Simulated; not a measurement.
# Structure: 2H-WS₂ bilayer

2H-WS₂ bilayer; a = 3.172 Å in the plane. The picture shows the structure after relaxing cell and atoms with r²SCAN with D4 dispersion.

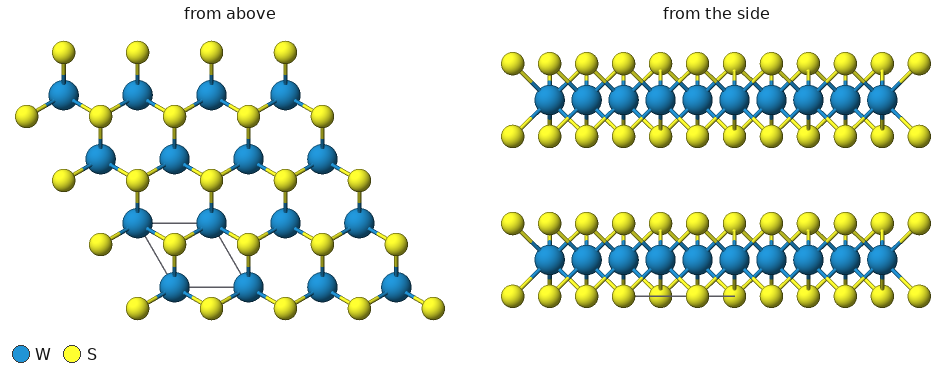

Two layers lie on one another. The gap between them, from the highest nuclei of one to the lowest of the next, measures 3.74 Å, and no bonds cross it. Atoms on its two sides lie straight above one another. Each W has six S neighbours, 2.41 Å away, at the corners of a trigonal prism. Seen from above, the lower neighbours of W hide right under the upper ones, as in any trigonal prism that stands upright.

Run time: 2.2 min on 4 threads of Arm Neoverse V1, shared host (cell relaxation, r2SCAN-D4, WS2, 6 atoms, k-mesh 12×12×1, cutoff 500 eV).
